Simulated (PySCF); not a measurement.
Energy and gradient calculation of AlCl2F

AlCl2F, computed with HF/3-21G, RHF (PySCF 2.14.0).

The geometry comes from this level: PBE0-D4/def2-TZVP. Figures and captions count atoms from 1; the log counts them from 0 in places.

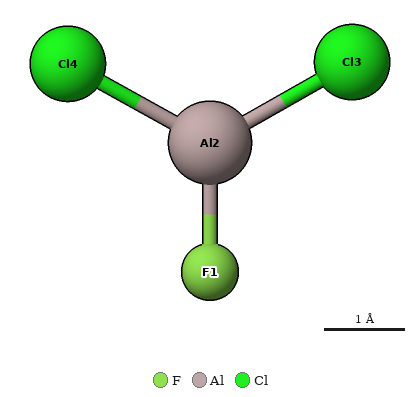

Fig. 1: The input geometry (ball-and-stick view, seen on its broad side; atoms are numbered from 1 in the order of the input). Sticks mark near contacts. Bond lengths as drawn: Al–Cl 2.06 Å and Al–F 1.63 Å.

The input (run.py)
```python
import pyscf.grad
from pyscf import gto, scf

mol = gto.M(
    atom='F 0.087420 0.388220 1.682350; Al 0.004800 0.021530 0.093600; Cl 1.223040 -1.463690 -0.663450; Cl -1.315270 1.053930 -1.112510',
    verbose=4,
    basis='3-21g',
    max_memory=1860,
    charge=0,
)

mf = scf.RHF(mol)
mf.conv_tol = 1e-10
mf.kernel()
if not mf.converged:
    mf = mf.newton().run(mf.mo_coeff, mf.mo_occ)

e_final = mf.e_tot
print(f'total energy: {e_final:.8f} hartree')
grad = mf.Gradients().kernel()
dip = mf.dip_moment()
pop, q = mf.mulliken_pop()
```

Command:
```bash
OMP_NUM_THREADS=1 python run.py
```

The program's output
```
PySCF version 2.14.0

[INPUT] num. atoms = 4
[INPUT] num. electrons = 56
[INPUT] charge = 0
[INPUT] spin (= nelec alpha-beta = 2S) = 0
[INPUT] symmetry False subgroup None
[INPUT] Mole.unit = angstrom
[INPUT] Symbol           X                Y                Z      unit          X                Y                Z       unit  Magmom
[INPUT]  1 F      0.087420000000   0.388220000000   1.682350000000 AA    0.165199857809   0.733629476079   3.179180745662 Bohr   0.0
[INPUT]  2 Al     0.004800000000   0.021530000000   0.093600000000 AA    0.009070685398   0.040685803462   0.176878365259 Bohr   0.0
[INPUT]  3 Cl     1.223040000000  -1.463690000000  -0.663450000000 AA    2.311210639388  -2.765973231265  -1.253738797343 Bohr   0.0
[INPUT]  4 Cl    -1.315270000000   1.053930000000  -1.112510000000 AA   -2.485500079857   1.991639054463  -2.102339210840 Bohr   0.0

nuclear repulsion = 244.295361866407
number of shells = 26
number of NR pGTOs = 96
number of NR cGTOs = 48
basis = 3-21g
ecp = {}

******** <class 'pyscf.scf.hf.RHF'> ********
method = RHF
initial guess = minao
damping factor = 0
level_shift factor = 0
DIIS = <class 'pyscf.scf.diis.CDIIS'>
diis_start_cycle = 1
diis_space = 8
diis_damp = 0
SCF conv_tol = 1e-10
SCF conv_tol_grad = None
SCF max_cycles = 50
direct_scf = True
direct_scf_tol = 1e-13
Set gradient conv threshold to 1e-05
Initial guess from minao.
init E= -1253.65349154775
  HOMO = -0.46335296588439  LUMO = -0.029408279480414  gap/eV = 11.80824
cycle= 1 E= -1254.2392165191  delta_E= -0.586  |g|= 0.524  |ddm|= 1.74
  HOMO = -0.479681500217204  LUMO = 0.033208257153628  gap/eV = 13.95644
cycle= 2 E= -1254.29101612316  delta_E= -0.0518  |g|= 0.288  |ddm|= 0.803
  HOMO = -0.489335347238208  LUMO = 0.0425845911718485  gap/eV = 14.47428
cycle= 3 E= -1254.30242615048  delta_E= -0.0114  |g|= 0.0249  |ddm|= 0.189
  HOMO = -0.490114319583905  LUMO = 0.0497639918267181  gap/eV = 14.69084
cycle= 4 E= -1254.30265531969  delta_E= -0.000229  |g|= 0.00719  |ddm|= 0.0423
  HOMO = -0.487906939922029  LUMO = 0.0501749485130238  gap/eV = 14.64195
cycle= 5 E= -1254.30267491815  delta_E= -1.96e-05  |g|= 0.00132  |ddm|= 0.0129
  HOMO = -0.488209507451955  LUMO = 0.0498892097247583  gap/eV = 14.64241
cycle= 6 E= -1254.30267614902  delta_E= -1.23e-06  |g|= 0.000333  |ddm|= 0.00346
  HOMO = -0.488197492636333  LUMO = 0.0498862611628854  gap/eV = 14.64200
cycle= 7 E= -1254.30267625473  delta_E= -1.06e-07  |g|= 7.76e-05  |ddm|= 0.001
  HOMO = -0.488189110826937  LUMO = 0.0498884752495745  gap/eV = 14.64184
cycle= 8 E= -1254.30267626059  delta_E= -5.86e-09  |g|= 1.05e-05  |ddm|= 0.000256
  HOMO = -0.488188221433356  LUMO = 0.0498882528430191  gap/eV = 14.64181
cycle= 9 E= -1254.30267626066  delta_E= -6.73e-11  |g|= 1.25e-06  |ddm|= 2.89e-05
  HOMO = -0.488188185038379  LUMO = 0.0498883421222036  gap/eV = 14.64181
Extra cycle  E= -1254.30267626066  delta_E= -9.09e-13  |g|= 5.02e-07  |ddm|= 1.92e-06
converged SCF energy = -1254.30267626066
total energy: -1254.30267626 hartree

******** <class 'pyscf.grad.rhf.Gradients'> for <class 'pyscf.scf.hf.RHF'> ********
unit = Eh/Bohr
--------------- RHF gradients ---------------
         x                y                z
0 F    -0.0002689649    -0.0012016570    -0.0052192019
1 Al    -0.0014861126    -0.0065969204    -0.0285643931
2 Cl    -0.0220952275     0.0266849404     0.0128281035
3 Cl     0.0238503050    -0.0188863629     0.0209554915
----------------------------------------------
Dipole moment(X, Y, Z, Debye):  0.01815,  0.08262,  0.36102
 ** Mulliken pop  **
pop of  0 F 1s            1.98447
pop of  0 F 2s            0.43814
pop of  0 F 3s            1.54039
pop of  0 F 2px           0.84522
pop of  0 F 2py           0.84162
pop of  0 F 2pz           0.77413
pop of  0 F 3px           1.05520
pop of  0 F 3py           1.05121
pop of  0 F 3pz           0.98200
pop of  1 Al 1s           1.99871
pop of  1 Al 2s           1.97792
pop of  1 Al 3s           0.59932
pop of  1 Al 4s          -0.04320
pop of  1 Al 2px          1.95949
pop of  1 Al 2py          1.95978
pop of  1 Al 2pz          1.96421
pop of  1 Al 3px          0.33427
pop of  1 Al 3py          0.33952
pop of  1 Al 3pz          0.34872
pop of  1 Al 4px          0.04282
pop of  1 Al 4py          0.04088
pop of  1 Al 4pz          0.02654
pop of  2 Cl 1s           1.99859
pop of  2 Cl 2s           1.95878
pop of  2 Cl 3s           1.10678
pop of  2 Cl 4s           0.94062
pop of  2 Cl 2px          1.96849
pop of  2 Cl 2py          1.96772
pop of  2 Cl 2pz          1.96988
pop of  2 Cl 3px          1.00104
pop of  2 Cl 3py          0.97892
pop of  2 Cl 3pz          1.04712
pop of  2 Cl 4px          0.84036
pop of  2 Cl 4py          0.80779
pop of  2 Cl 4pz          0.88322
pop of  3 Cl 1s           1.99859
pop of  3 Cl 2s           1.95878
pop of  3 Cl 3s           1.10678
pop of  3 Cl 4s           0.94062
pop of  3 Cl 2px          1.96820
pop of  3 Cl 2py          1.96898
pop of  3 Cl 2pz          1.96891
pop of  3 Cl 3px          0.99270
pop of  3 Cl 3py          1.01576
pop of  3 Cl 3pz          1.01863
pop of  3 Cl 4px          0.82884
pop of  3 Cl 4py          0.85862
pop of  3 Cl 4pz          0.84391
 ** Mulliken atomic charges  **
charge of    0F =     -0.51238
charge of    1Al =      1.45100
charge of    2Cl =     -0.46931
charge of    3Cl =     -0.46932
```

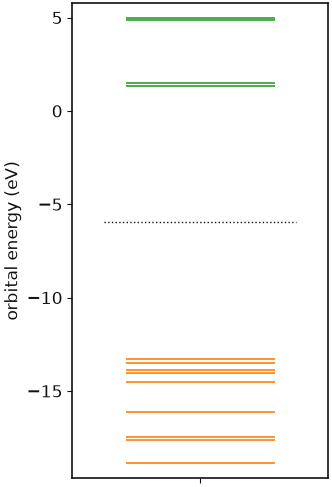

Fig. 2: Orbital energies near the frontier; the dotted line parts filled from empty levels, and levels within 0.02 eV of each other stand side by side. Highest filled −13.28 eV, lowest empty 1.36 eV, 14.64 eV apart.

Key numbers

```tsv
quantity	value
outcome	converged
total energy	−1254.302676 hartree
basis functions	48
largest force	1.900 eV/Å
HOMO	−13.28 eV
LUMO	1.36 eV
dipole moment	0.37 D
hardware	1 thread of Intel Xeon @ 2.50GHz (Skylake/Cascade Lake), 189 GiB of memory available, shared host
wall time	2.8 s
peak memory	0.12 GiB
```
